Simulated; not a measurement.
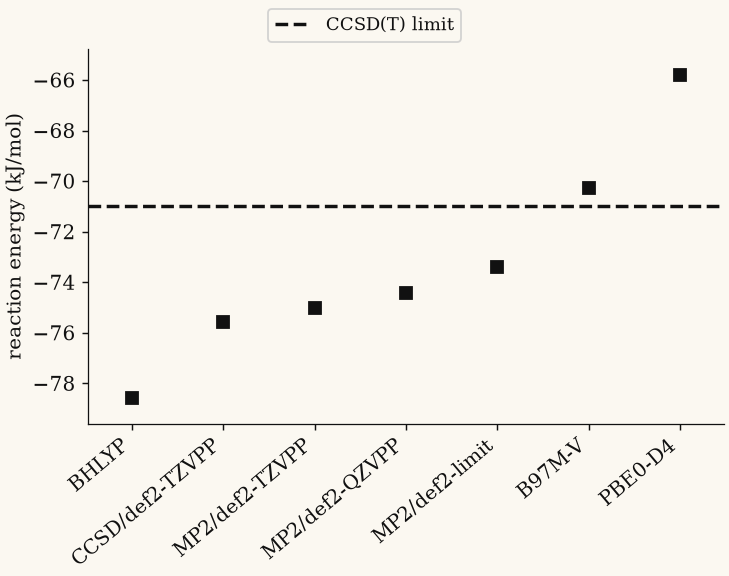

Electronic reaction energy of CH₅FSSi (FC([SiH3])S) + GeNH₅ ([NH2][GeH3]) → GeSiNH₇ ([SiH3][NH][GeH3]) + CH₃FS (FCS) (SMILES in brackets) at several levels (functionals in def2-TZVPP unless a basis is named), isolated molecules at PBE0-D4 triple-zeta geometries, minima by their frequencies, no zero-point or thermal terms. The line is frozen-core CCSD(T) at the basis limit (MP2 extrapolated from triple and quadruple zeta, plus CCSD(T) less MP2 in a smaller set). No dispersion term is added to BHLYP. The distance of CCSD/def2-TZVPP, MP2/def2-TZVPP and MP2/def2-QZVPP to the limit includes basis error.

What do zero-point energy and temperature add?

Zero-point change 2.3 kJ/mol; at 298.15 K and 1 bar the CCSD(T) limit plus thermal terms gives an enthalpy of reaction of −68.5 and a free energy of −73.3 kJ/mol (harmonic PBE0-D4 modes, ideal gas).

What range do the values span, the line included?

From −78.6 kJ/mol (BHLYP) to −65.8 kJ/mol (PBE0-D4).

Known limits of this run: no scalar relativity up to krypton; outer-core shells are correlated without core-valence functions, which makes the correlated values less sure.
